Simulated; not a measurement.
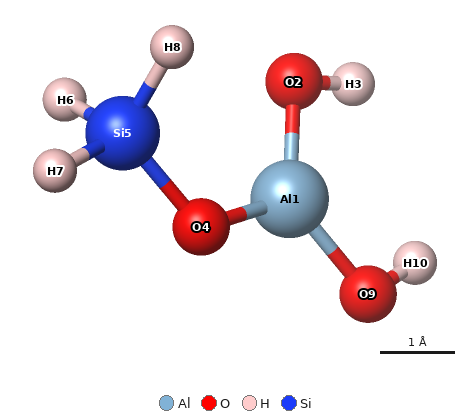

*The input geometry (ball-and-stick view, seen at a tilt; atoms are numbered from 1 in the order of the input). Sticks mark near contacts.*

Bond lengths as drawn: Al–O 1.71 to 1.73 Å, H–O 1.04 Å, H–Si 1.46 Å and O–Si 1.71 Å.

# AlSiH$_{5}$O$_{3}$: molecular dynamics (part 1 of 3)

System: AlSiH$_{5}$O$_{3}$.
Method: RKS PBE-D4/STO-3G.

It belongs to a series of runs on one base structure; here: dynamics from the start. Figures and captions count atoms from 1; the log counts them from 0 in places.

Log
```
Engine: dft, x86_64-unknown-linux-gnu
Functional definition: PBE
  parameter kappa = 0.804
  parameter beta = 0.06672455060314922
  exchange = pbe_x(kappa = kappa, mu = beta*pi^2/3)
  correlation = pbe_c(beta = beta)
522 factors; integrals over basis functions are off by at most 2.4e-5 eV
mean field evaluation 1: about -20421.8541 eV, gradient 4.4e1 eV
mean field evaluation 2: about -20403.8839 eV, gradient 9.2e1 eV
mean field evaluation 4: about -20428.3198 eV, gradient 7.3e0 eV
mean field evaluation 8: about -20428.4293 eV, gradient 2.3e-1 eV
mean field -20428.42946780 eV, -750.7309360548 hartree, gradient 3.4e-5 eV, S^2 0.000000; 0 other end points of the search recorded, 0 dependent functions left out
the calculation of the forces begins
reference -20428.42949099 eV, -750.7309369071 hartree; 28, 28 occupied and 10, 10 virtual orbitals, 522 factors
md step     0: t =     0.00 fs  T =   300.0 K  F+E_penalty+E_count = -20428.62839763 eV  E_kin = 0.310224 eV  conserved = -20428.31817363 eV  (24 SCF iters)
these checks for a lower state are left out or cut short: starts, cluster_reference, orbital_swaps, neighbouring_geometries, increment
522 factors; integrals over basis functions are off by at most 2.4e-5 eV
mean field evaluation 16: about -20428.4809 eV, gradient 5.8e-1 eV
mean field -20428.42526943 eV, -750.7307817676 hartree, gradient 1.8e-5 eV, S^2 0.000000; 0 other end points of the search recorded, 0 dependent functions left out
the calculation of the forces begins
reference -20428.42529256 eV, -750.7307826177 hartree; 28, 28 occupied and 10, 10 virtual orbitals, 522 factors
md step     1: t =     0.50 fs  T =   296.1 K  F+E_penalty+E_count = -20428.62428265 eV  E_kin = 0.306174 eV  conserved = -20428.31810860 eV  (27 SCF iters)
[... from here on the SCF iterations and repeated set-up lines of each step are left out, up to the last step ...]
md step     2: t =     1.00 fs  T =   285.4 K  F+E_penalty+E_count = -20428.61302639 eV  E_kin = 0.295090 eV  conserved = -20428.31793592 eV  (28 SCF iters)
md step     3: t =     1.50 fs  T =   270.4 K  F+E_penalty+E_count = -20428.59732083 eV  E_kin = 0.279611 eV  conserved = -20428.31770977 eV  (28 SCF iters)
md step     4: t =     2.00 fs  T =   254.5 K  F+E_penalty+E_count = -20428.58069413 eV  E_kin = 0.263190 eV  conserved = -20428.31750437 eV  (28 SCF iters)
md step     5: t =     2.50 fs  T =   240.8 K  F+E_penalty+E_count = -20428.56636467 eV  E_kin = 0.248980 eV  conserved = -20428.31738429 eV  (28 SCF iters)
md step     6: t =     3.00 fs  T =   231.0 K  F+E_penalty+E_count = -20428.55624787 eV  E_kin = 0.238870 eV  conserved = -20428.31737804 eV  (27 SCF iters)
md step     7: t =     3.50 fs  T =   225.4 K  F+E_penalty+E_count = -20428.55050919 eV  E_kin = 0.233039 eV  conserved = -20428.31747052 eV  (28 SCF iters)
md step     8: t =     4.00 fs  T =   222.6 K  F+E_penalty+E_count = -20428.54778383 eV  E_kin = 0.230169 eV  conserved = -20428.31761484 eV  (29 SCF iters)
md step     9: t =     4.50 fs  T =   220.6 K  F+E_penalty+E_count = -20428.54588642 eV  E_kin = 0.228131 eV  conserved = -20428.31775524 eV  (29 SCF iters)
md step    10: t =     5.00 fs  T =   217.4 K  F+E_penalty+E_count = -20428.54266595 eV  E_kin = 0.224818 eV  conserved = -20428.31784801 eV  (29 SCF iters)
md step    11: t =     5.50 fs  T =   211.6 K  F+E_penalty+E_count = -20428.53667952 eV  E_kin = 0.218805 eV  conserved = -20428.31787431 eV  (29 SCF iters)
md step    12: t =     6.00 fs  T =   202.7 K  F+E_penalty+E_count = -20428.52749392 eV  E_kin = 0.209655 eV  conserved = -20428.31783930 eV  (28 SCF iters)
md step    13: t =     6.50 fs  T =   191.3 K  F+E_penalty+E_count = -20428.51560752 eV  E_kin = 0.197841 eV  conserved = -20428.31776608 eV  (27 SCF iters)
md step    14: t =     7.00 fs  T =   178.3 K  F+E_penalty+E_count = -20428.50210688 eV  E_kin = 0.184425 eV  conserved = -20428.31768216 eV  (28 SCF iters)
md step    15: t =     7.50 fs  T =   165.0 K  F+E_penalty+E_count = -20428.48824675 eV  E_kin = 0.170637 eV  conserved = -20428.31760960 eV  (27 SCF iters)
md step    16: t =     8.00 fs  T =   152.4 K  F+E_penalty+E_count = -20428.47511778 eV  E_kin = 0.157562 eV  conserved = -20428.31755590 eV  (29 SCF iters)
md step    17: t =     8.50 fs  T =   141.2 K  F+E_penalty+E_count = -20428.46351920 eV  E_kin = 0.146002 eV  conserved = -20428.31751763 eV  (25 SCF iters)
md step    18: t =     9.00 fs  T =   132.1 K  F+E_penalty+E_count = -20428.45403206 eV  E_kin = 0.136551 eV  conserved = -20428.31748087 eV  (28 SCF iters)
md step    19: t =     9.50 fs  T =   125.5 K  F+E_penalty+E_count = -20428.44722107 eV  E_kin = 0.129786 eV  conserved = -20428.31743495 eV  (26 SCF iters)
md step    20: t =    10.00 fs  T =   122.2 K  F+E_penalty+E_count = -20428.44378585 eV  E_kin = 0.126402 eV  conserved = -20428.31738359 eV  (27 SCF iters)
md step    21: t =    10.50 fs  T =   123.0 K  F+E_penalty+E_count = -20428.44449245 eV  E_kin = 0.127143 eV  conserved = -20428.31734896 eV  (27 SCF iters)
md step    22: t =    11.00 fs  T =   128.1 K  F+E_penalty+E_count = -20428.44982247 eV  E_kin = 0.132457 eV  conserved = -20428.31736575 eV  (27 SCF iters)
md step    23: t =    11.50 fs  T =   137.3 K  F+E_penalty+E_count = -20428.45946251 eV  E_kin = 0.142004 eV  conserved = -20428.31745840 eV  (27 SCF iters)
md step    24: t =    12.00 fs  T =   149.2 K  F+E_penalty+E_count = -20428.47194668 eV  E_kin = 0.154325 eV  conserved = -20428.31762138 eV  (29 SCF iters)
md step    25: t =    12.50 fs  T =   161.4 K  F+E_penalty+E_count = -20428.48475587 eV  E_kin = 0.166943 eV  conserved = -20428.31781263 eV  (29 SCF iters)
md step    26: t =    13.00 fs  T =   171.2 K  F+E_penalty+E_count = -20428.49496805 eV  E_kin = 0.176999 eV  conserved = -20428.31796872 eV  (29 SCF iters)
md step    27: t =    13.50 fs  T =   176.2 K  F+E_penalty+E_count = -20428.50023759 eV  E_kin = 0.182207 eV  conserved = -20428.31803099 eV  (29 SCF iters)
md step    28: t =    14.00 fs  T =   175.7 K  F+E_penalty+E_count = -20428.49969119 eV  E_kin = 0.181720 eV  conserved = -20428.31797152 eV  (29 SCF iters)
md step    29: t =    14.50 fs  T =   170.7 K  F+E_penalty+E_count = -20428.49434846 eV  E_kin = 0.176543 eV  conserved = -20428.31780518 eV  (29 SCF iters)
md step    30: t =    15.00 fs  T =   163.7 K  F+E_penalty+E_count = -20428.48688019 eV  E_kin = 0.169295 eV  conserved = -20428.31758520 eV  (29 SCF iters)
md step    31: t =    15.50 fs  T =   158.0 K  F+E_penalty+E_count = -20428.48077143 eV  E_kin = 0.163386 eV  conserved = -20428.31738558 eV  (22 SCF iters)
md step    32: t =    16.00 fs  T =   156.6 K  F+E_penalty+E_count = -20428.47916554 eV  E_kin = 0.161889 eV  conserved = -20428.31727607 eV  (23 SCF iters)
md step    33: t =    16.50 fs  T =   161.0 K  F+E_penalty+E_count = -20428.48378013 eV  E_kin = 0.166483 eV  conserved = -20428.31729755 eV  (21 SCF iters, 3 dispersion substeps)
md step    34: t =    17.00 fs  T =   171.0 K  F+E_penalty+E_count = -20428.49427545 eV  E_kin = 0.176829 eV  conserved = -20428.31744653 eV  (23 SCF iters, 3 dispersion substeps)
md step    35: t =    17.50 fs  T =   184.4 K  F+E_penalty+E_count = -20428.50830991 eV  E_kin = 0.190634 eV  conserved = -20428.31767605 eV  (29 SCF iters, 3 dispersion substeps)
md step    36: t =    18.00 fs  T =   197.6 K  F+E_penalty+E_count = -20428.52227230 eV  E_kin = 0.204360 eV  conserved = -20428.31791189 eV  (25 SCF iters, 3 dispersion substeps)
md step    37: t =    18.50 fs  T =   207.3 K  F+E_penalty+E_count = -20428.53243643 eV  E_kin = 0.214357 eV  conserved = -20428.31807928 eV  (28 SCF iters, 3 dispersion substeps)
md step    38: t =    19.00 fs  T =   210.8 K  F+E_penalty+E_count = -20428.53612928 eV  E_kin = 0.218001 eV  conserved = -20428.31812873 eV  (28 SCF iters, 3 dispersion substeps)
md step    39: t =    19.50 fs  T =   207.4 K  F+E_penalty+E_count = -20428.53250228 eV  E_kin = 0.214448 eV  conserved = -20428.31805413 eV  (27 SCF iters, 3 dispersion substeps)
md step    40: t =    20.00 fs  T =   198.0 K  F+E_penalty+E_count = -20428.52263321 eV  E_kin = 0.204739 eV  conserved = -20428.31789415 eV  (29 SCF iters, 3 dispersion substeps)
md step    41: t =    20.50 fs  T =   184.9 K  F+E_penalty+E_count = -20428.50894213 eV  E_kin = 0.191229 eV  conserved = -20428.31771363 eV  (28 SCF iters, 3 dispersion substeps)
md step    42: t =    21.00 fs  T =   170.8 K  F+E_penalty+E_count = -20428.49419834 eV  E_kin = 0.176625 eV  conserved = -20428.31757379 eV  (23 SCF iters, 3 dispersion substeps)
md step    43: t =    21.50 fs  T =   157.7 K  F+E_penalty+E_count = -20428.48057821 eV  E_kin = 0.163074 eV  conserved = -20428.31750453 eV  (22 SCF iters, 3 dispersion substeps)
md step    44: t =    22.00 fs  T =   146.7 K  F+E_penalty+E_count = -20428.46918754 eV  E_kin = 0.151690 eV  conserved = -20428.31749764 eV  (22 SCF iters, 3 dispersion substeps)
md step    45: t =    22.50 fs  T =   137.9 K  F+E_penalty+E_count = -20428.46016806 eV  E_kin = 0.142647 eV  conserved = -20428.31752142 eV  (23 SCF iters, 3 dispersion substeps)
md step    46: t =    23.00 fs  T =   131.2 K  F+E_penalty+E_count = -20428.45317354 eV  E_kin = 0.135630 eV  conserved = -20428.31754397 eV  (23 SCF iters, 3 dispersion substeps)
md step    47: t =    23.50 fs  T =   126.0 K  F+E_penalty+E_count = -20428.44785075 eV  E_kin = 0.130299 eV  conserved = -20428.31755224 eV  (23 SCF iters, 3 dispersion substeps)
md step    48: t =    24.00 fs  T =   122.3 K  F+E_penalty+E_count = -20428.44404836 eV  E_kin = 0.126494 eV  conserved = -20428.31755412 eV  (23 SCF iters, 3 dispersion substeps)
md step    49: t =    24.50 fs  T =   120.1 K  F+E_penalty+E_count = -20428.44170999 eV  E_kin = 0.124141 eV  conserved = -20428.31756860 eV  (23 SCF iters, 3 dispersion substeps)
md step    50: t =    25.00 fs  T =   118.9 K  F+E_penalty+E_count = -20428.44059319 eV  E_kin = 0.122981 eV  conserved = -20428.31761227 eV  (21 SCF iters, 3 dispersion substeps)
md step    51: t =    25.50 fs  T =   118.3 K  F+E_penalty+E_count = -20428.44002132 eV  E_kin = 0.122333 eV  conserved = -20428.31768787 eV  (21 SCF iters, 3 dispersion substeps)
md step    52: t =    26.00 fs  T =   117.1 K  F+E_penalty+E_count = -20428.43883999 eV  E_kin = 0.121059 eV  conserved = -20428.31778082 eV  (22 SCF iters, 3 dispersion substeps)
md step    53: t =    26.50 fs  T =   113.9 K  F+E_penalty+E_count = -20428.43564881 eV  E_kin = 0.117788 eV  conserved = -20428.31786054 eV  (22 SCF iters, 3 dispersion substeps)
md step    54: t =    27.00 fs  T =   107.7 K  F+E_penalty+E_count = -20428.42927628 eV  E_kin = 0.111387 eV  conserved = -20428.31788968 eV  (21 SCF iters, 3 dispersion substeps)
md step    55: t =    27.50 fs  T =    98.2 K  F+E_penalty+E_count = -20428.41935579 eV  E_kin = 0.101518 eV  conserved = -20428.31783821 eV  (21 SCF iters, 3 dispersion substeps)
md step    56: t =    28.00 fs  T =    86.1 K  F+E_penalty+E_count = -20428.40677838 eV  E_kin = 0.089078 eV  conserved = -20428.31770004 eV  (22 SCF iters, 3 dispersion substeps)
md step    57: t =    28.50 fs  T =    73.8 K  F+E_penalty+E_count = -20428.39376900 eV  E_kin = 0.076265 eV  conserved = -20428.31750441 eV  (21 SCF iters, 3 dispersion substeps)
md step    58: t =    29.00 fs  T =    63.9 K  F+E_penalty+E_count = -20428.38341348 eV  E_kin = 0.066099 eV  conserved = -20428.31731448 eV  (25 SCF iters, 3 dispersion substeps)
md step    59: t =    29.50 fs  T =    59.4 K  F+E_penalty+E_count = -20428.37867476 eV  E_kin = 0.061469 eV  conserved = -20428.31720606 eV  (21 SCF iters, 3 dispersion substeps)
md step    60: t =    30.00 fs  T =    61.9 K  F+E_penalty+E_count = -20428.38122781 eV  E_kin = 0.063995 eV  conserved = -20428.31723307 eV  (22 SCF iters, 3 dispersion substeps)
md step    61: t =    30.50 fs  T =    70.8 K  F+E_penalty+E_count = -20428.39064055 eV  E_kin = 0.073244 eV  conserved = -20428.31739656 eV  (21 SCF iters, 3 dispersion substeps)
md step    62: t =    31.00 fs  T =    83.9 K  F+E_penalty+E_count = -20428.40435649 eV  E_kin = 0.086716 eV  conserved = -20428.31764057 eV  (21 SCF iters, 3 dispersion substeps)
md step    63: t =    31.50 fs  T =    97.4 K  F+E_penalty+E_count = -20428.41855207 eV  E_kin = 0.100675 eV  conserved = -20428.31787701 eV  (22 SCF iters, 3 dispersion substeps)
md step    64: t =    32.00 fs  T =   107.8 K  F+E_penalty+E_count = -20428.42949019 eV  E_kin = 0.111464 eV  conserved = -20428.31802634 eV  (29 SCF iters, 3 dispersion substeps)
md step    65: t =    32.50 fs  T =   112.9 K  F+E_penalty+E_count = -20428.43475898 eV  E_kin = 0.116710 eV  conserved = -20428.31804870 eV  (29 SCF iters, 3 dispersion substeps)
md step    66: t =    33.00 fs  T =   112.1 K  F+E_penalty+E_count = -20428.43391326 eV  E_kin = 0.115961 eV  conserved = -20428.31795237 eV  (29 SCF iters, 3 dispersion substeps)
md step    67: t =    33.50 fs  T =   107.0 K  F+E_penalty+E_count = -20428.42837657 eV  E_kin = 0.110596 eV  conserved = -20428.31778101 eV  (28 SCF iters, 3 dispersion substeps)
md step    68: t =    34.00 fs  T =    99.8 K  F+E_penalty+E_count = -20428.42077945 eV  E_kin = 0.103187 eV  conserved = -20428.31759233 eV  (23 SCF iters, 3 dispersion substeps)
md step    69: t =    34.50 fs  T =    93.4 K  F+E_penalty+E_count = -20428.41405633 eV  E_kin = 0.096618 eV  conserved = -20428.31743883 eV  (23 SCF iters, 3 dispersion substeps)
md step    70: t =    35.00 fs  T =    90.2 K  F+E_penalty+E_count = -20428.41060921 eV  E_kin = 0.093253 eV  conserved = -20428.31735604 eV  (23 SCF iters, 3 dispersion substeps)
md step    71: t =    35.50 fs  T =    91.3 K  F+E_penalty+E_count = -20428.41174435 eV  E_kin = 0.094389 eV  conserved = -20428.31735511 eV  (21 SCF iters, 3 dispersion substeps)
md step    72: t =    36.00 fs  T =    96.8 K  F+E_penalty+E_count = -20428.41748385 eV  E_kin = 0.100060 eV  conserved = -20428.31742403 eV  (23 SCF iters, 3 dispersion substeps)
md step    73: t =    36.50 fs  T =   105.6 K  F+E_penalty+E_count = -20428.42674661 eV  E_kin = 0.109213 eV  conserved = -20428.31753361 eV  (23 SCF iters, 3 dispersion substeps)
md step    74: t =    37.00 fs  T =   116.2 K  F+E_penalty+E_count = -20428.43780923 eV  E_kin = 0.120162 eV  conserved = -20428.31764709 eV  (23 SCF iters, 3 dispersion substeps)
md step    75: t =    37.50 fs  T =   126.8 K  F+E_penalty+E_count = -20428.44888310 eV  E_kin = 0.131150 eV  conserved = -20428.31773349 eV  (28 SCF iters, 3 dispersion substeps)
md step    76: t =    38.00 fs  T =   136.2 K  F+E_penalty+E_count = -20428.45859806 eV  E_kin = 0.140817 eV  conserved = -20428.31778094 eV  (28 SCF iters, 3 dispersion substeps)
md step    77: t =    38.50 fs  T =   143.5 K  F+E_penalty+E_count = -20428.46620299 eV  E_kin = 0.148406 eV  conserved = -20428.31779717 eV  (28 SCF iters, 3 dispersion substeps)
md step    78: t =    39.00 fs  T =   148.6 K  F+E_penalty+E_count = -20428.47144422 eV  E_kin = 0.153641 eV  conserved = -20428.31780347 eV  (27 SCF iters, 3 dispersion substeps)
md step    79: t =    39.50 fs  T =   151.3 K  F+E_penalty+E_count = -20428.47425480 eV  E_kin = 0.156440 eV  conserved = -20428.31781434 eV  (25 SCF iters, 3 dispersion substeps)
md step    80: t =    40.00 fs  T =   151.5 K  F+E_penalty+E_count = -20428.47453828 eV  E_kin = 0.156715 eV  conserved = -20428.31782360 eV  (28 SCF iters, 3 dispersion substeps)
md step    81: t =    40.50 fs  T =   149.4 K  F+E_penalty+E_count = -20428.47225436 eV  E_kin = 0.154447 eV  conserved = -20428.31780711 eV  (28 SCF iters, 3 dispersion substeps)
md step    82: t =    41.00 fs  T =   145.1 K  F+E_penalty+E_count = -20428.46776454 eV  E_kin = 0.150022 eV  conserved = -20428.31774275 eV  (28 SCF iters, 3 dispersion substeps)
md step    83: t =    41.50 fs  T =   139.8 K  F+E_penalty+E_count = -20428.46214819 eV  E_kin = 0.144516 eV  conserved = -20428.31763184 eV  (29 SCF iters, 3 dispersion substeps)
md step    84: t =    42.00 fs  T =   135.1 K  F+E_penalty+E_count = -20428.45717175 eV  E_kin = 0.139666 eV  conserved = -20428.31750561 eV  (29 SCF iters, 3 dispersion substeps)
md step    85: t =    42.50 fs  T =   132.9 K  F+E_penalty+E_count = -20428.45481453 eV  E_kin = 0.137403 eV  conserved = -20428.31741146 eV  (28 SCF iters, 3 dispersion substeps)
md step    86: t =    43.00 fs  T =   134.6 K  F+E_penalty+E_count = -20428.45655097 eV  E_kin = 0.139162 eV  conserved = -20428.31738875 eV  (29 SCF iters, 3 dispersion substeps)
md step    87: t =    43.50 fs  T =   140.5 K  F+E_penalty+E_count = -20428.46274498 eV  E_kin = 0.145294 eV  conserved = -20428.31745055 eV  (29 SCF iters, 3 dispersion substeps)
md step    88: t =    44.00 fs  T =   149.8 K  F+E_penalty+E_count = -20428.47243559 eV  E_kin = 0.154856 eV  conserved = -20428.31758001 eV  (29 SCF iters, 3 dispersion substeps)
md step    89: t =    44.50 fs  T =   160.4 K  F+E_penalty+E_count = -20428.48357994 eV  E_kin = 0.165840 eV  conserved = -20428.31774011 eV  (29 SCF iters, 3 dispersion substeps)
md step    90: t =    45.00 fs  T =   169.9 K  F+E_penalty+E_count = -20428.49361923 eV  E_kin = 0.175731 eV  conserved = -20428.31788785 eV  (28 SCF iters, 3 dispersion substeps)
md step    91: t =    45.50 fs  T =   176.2 K  F+E_penalty+E_count = -20428.50015608 eV  E_kin = 0.182170 eV  conserved = -20428.31798561 eV  (29 SCF iters, 3 dispersion substeps)
md step    92: t =    46.00 fs  T =   177.5 K  F+E_penalty+E_count = -20428.50156305 eV  E_kin = 0.183556 eV  conserved = -20428.31800746 eV  (29 SCF iters, 3 dispersion substeps)
md step    93: t =    46.50 fs  T =   173.6 K  F+E_penalty+E_count = -20428.49740994 eV  E_kin = 0.179467 eV  conserved = -20428.31794328 eV  (29 SCF iters, 3 dispersion substeps)
md step    94: t =    47.00 fs  T =   165.2 K  F+E_penalty+E_count = -20428.48863398 eV  E_kin = 0.170831 eV  conserved = -20428.31780271 eV  (29 SCF iters, 3 dispersion substeps)
md step    95: t =    47.50 fs  T =   154.5 K  F+E_penalty+E_count = -20428.47738621 eV  E_kin = 0.159769 eV  conserved = -20428.31761755 eV  (28 SCF iters, 3 dispersion substeps)
md step    96: t =    48.00 fs  T =   144.2 K  F+E_penalty+E_count = -20428.46652170 eV  E_kin = 0.149083 eV  conserved = -20428.31743875 eV  (27 SCF iters, 3 dispersion substeps)
md step    97: t =    48.50 fs  T =   136.8 K  F+E_penalty+E_count = -20428.45880549 eV  E_kin = 0.141485 eV  conserved = -20428.31732067 eV  (24 SCF iters)
md step    98: t =    49.00 fs  T =   134.2 K  F+E_penalty+E_count = -20428.45607051 eV  E_kin = 0.138771 eV  conserved = -20428.31729943 eV  (28 SCF iters)
md step    99: t =    49.50 fs  T =   136.6 K  F+E_penalty+E_count = -20428.45865665 eV  E_kin = 0.141280 eV  conserved = -20428.31737708 eV  (27 SCF iters)
md step   100: t =    50.00 fs  T =   143.0 K  F+E_penalty+E_count = -20428.46537789 eV  E_kin = 0.147857 eV  conserved = -20428.31752110 eV  (28 SCF iters)
md step   101: t =    50.50 fs  T =   151.2 K  F+E_penalty+E_count = -20428.47402094 eV  E_kin = 0.156339 eV  conserved = -20428.31768178 eV  (29 SCF iters)
md step   102: t =    51.00 fs  T =   158.9 K  F+E_penalty+E_count = -20428.48212072 eV  E_kin = 0.164308 eV  conserved = -20428.31781241 eV  (29 SCF iters)
md step   103: t =    51.50 fs  T =   164.2 K  F+E_penalty+E_count = -20428.48768276 eV  E_kin = 0.169797 eV  conserved = -20428.31788596 eV  (29 SCF iters)
md step   104: t =    52.00 fs  T =   166.1 K  F+E_penalty+E_count = -20428.48961714 eV  E_kin = 0.171721 eV  conserved = -20428.31789587 eV  (27 SCF iters)
md step   105: t =    52.50 fs  T =   164.4 K  F+E_penalty+E_count = -20428.48784886 eV  E_kin = 0.169998 eV  conserved = -20428.31785064 eV  (28 SCF iters)
md step   106: t =    53.00 fs  T =   160.0 K  F+E_penalty+E_count = -20428.48318854 eV  E_kin = 0.165423 eV  conserved = -20428.31776531 eV  (28 SCF iters)
md step   107: t =    53.50 fs  T =   154.2 K  F+E_penalty+E_count = -20428.47707810 eV  E_kin = 0.159420 eV  conserved = -20428.31765851 eV  (28 SCF iters)
md step   108: t =    54.00 fs  T =   148.7 K  F+E_penalty+E_count = -20428.47127324 eV  E_kin = 0.153721 eV  conserved = -20428.31755190 eV  (28 SCF iters)
md step   109: t =    54.50 fs  T =   145.1 K  F+E_penalty+E_count = -20428.46748544 eV  E_kin = 0.150017 eV  conserved = -20428.31746883 eV  (29 SCF iters)
```

Time and hardware: the PBE-D4/STO-3G dynamics run behind this (10 atoms in its input) took 8.4 min on one thread of AMD EPYC 7R43 (Zen 3), with a peak memory of 0.11 GiB. Launch command: `dft run input.yaml --threads 1 --pin off --max-ram 2048MiB --backend cpu --events-out ev --progress --plain --runs-dir out`. The host was shared, and the program was a development build.
